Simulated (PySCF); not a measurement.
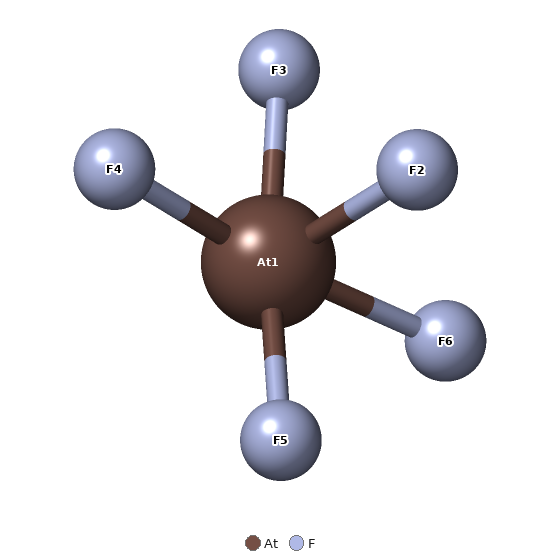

The molecule: AtF₅, singlet.

Unscaled harmonic wavenumbers and double-harmonic intensities, B3LYP/def2-SVP (ECP) with PySCF 2.14.0, isolated molecule. The structure is the lowest of the points that a search from square pyramidal and trigonal bipyramidal starts found. Degenerate modes count as one line, with their intensities summed. Lorentzian lines of 10 cm⁻¹ full width. Close modes add up in the curve.

Which lines are the most intense, and is the structure a minimum?

Answer. The most intense lines (point group C4v) lie at 609.1 cm⁻¹ (330.8 km/mol, e), 181.1 cm⁻¹ (34.8 km/mol, a1) and 630.3 cm⁻¹ (29.2 km/mol, a1). It has no imaginary mode, so it is a minimum.

```csv
cm⁻¹,km/mol,symmetry
120.3,0.0,b1
148.8,11.0,e (×2)
181.1,34.8,a1
218.5,0.0,b2
246.0,17.7,e (×2)
580.4,0.0,b1
594.6,0.9,a1
609.1,330.8,e (×2)
630.3,29.2,a1
```

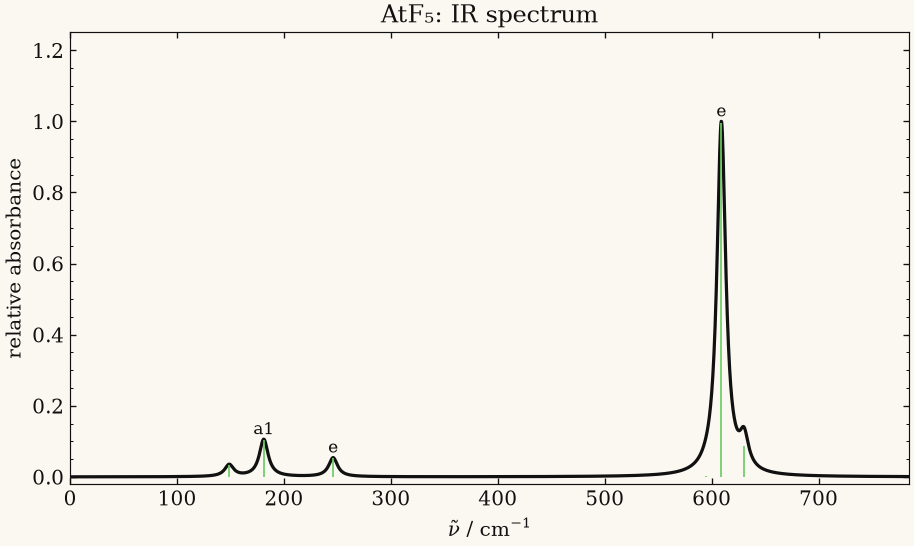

Note: spin-orbit coupling is left out, and with At it can shift these values; double-zeta basis on some or all atoms.

One of the runs behind this, made with PySCF (6 atoms in its input), took 75 s of wall time on 2 threads of Arm Neoverse N1. The host was shared with other jobs.
